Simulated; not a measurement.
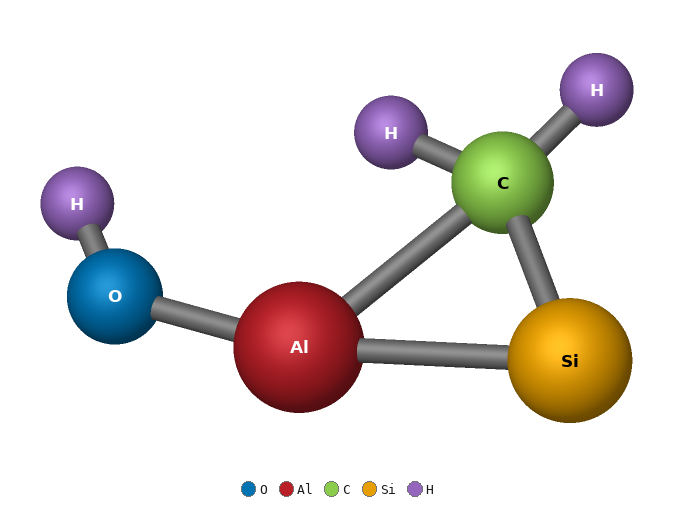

The geometry was computed by an optimisation with PBE0-D4/def2-TZVP. No frequency run is at hand to confirm it as a minimum. Method: RKS PBE0-D4/def2-TZVPP.

What is the dispersion correction?

−12.3 kJ/mol.

Give the HOMO energy (Kohn–Sham orbital) at this level.

−6.33 eV.

Estimate the HOMO–LUMO gap.

4.84 eV.

Run time: the PBE0-D4/def2-TZVPP run behind this (7 atoms in its input) took 2.2 s (wall time) on 2 threads of Arm Neoverse V2. The host was shared, and the program was a development build.
